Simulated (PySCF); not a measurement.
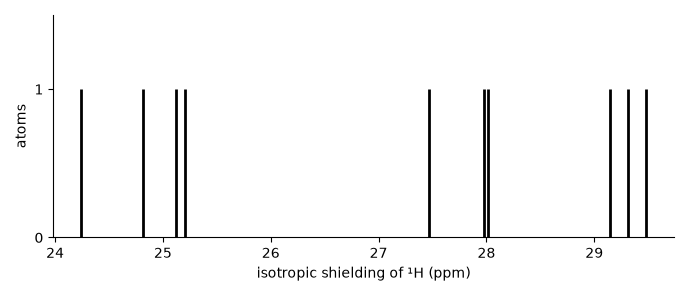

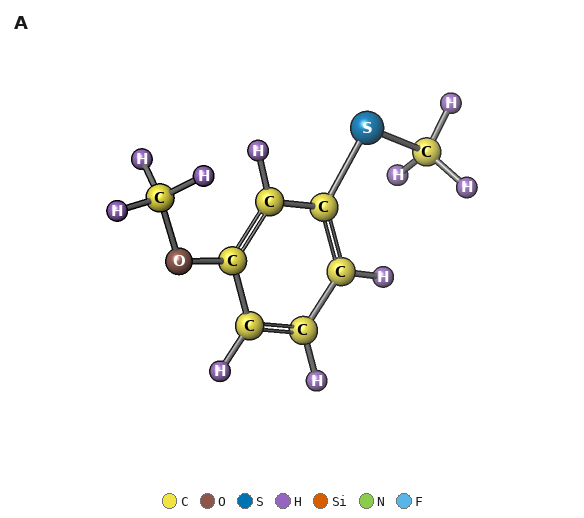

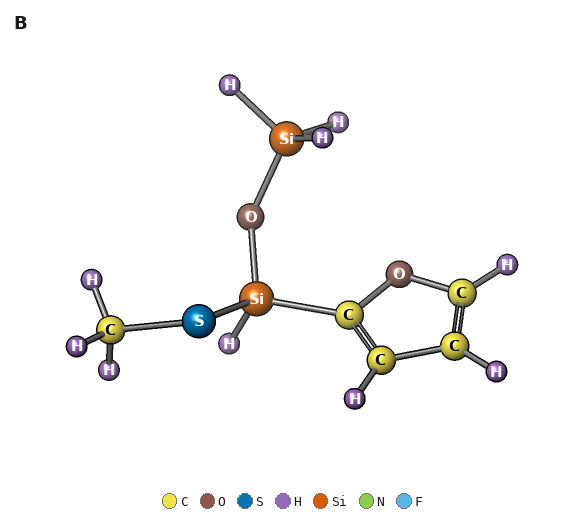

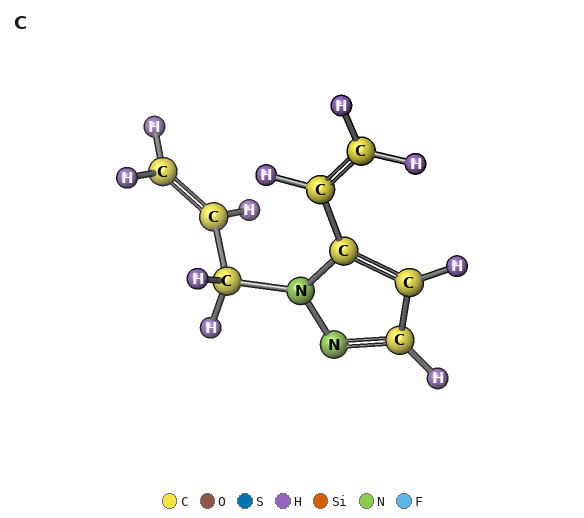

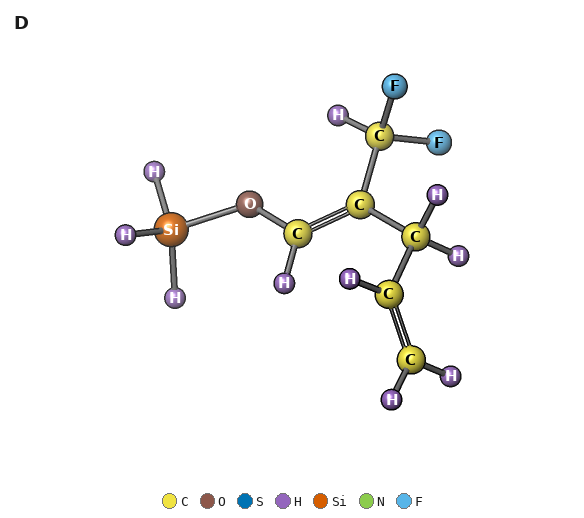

The sticks are computed shieldings of one of the molecules, for one fixed geometry (GFN2-xTB) with near-equal lines merged to their mean. Low shielding means a high chemical shift. Method: GIAO PBE0/pcSseg-1 NMR shielding, non-relativistic, gas phase (PySCF 2.14.0).

**Match the spectrum to a structure.**

A, `COc1cccc(SC)c1`. Its 10 H atoms give lines at 24.24, 24.82, 25.12, 25.20, 27.47, 27.97, 28.02, 29.14, 29.31, 29.48 ppm.

The geometry is semi-empirical. Around Si such bond lengths and angles can be off by a tenth of an ångström or more and by several degrees, and values that hang on the shape move with them.

Timing: 4 timed runs behind this (PBE0/pcSseg-1 NMR shielding; inputs of 20 atoms) took 48 to 74 s of wall time each, on one thread of Arm Neoverse N1 or Arm Neoverse V1. The hosts were shared with other jobs.
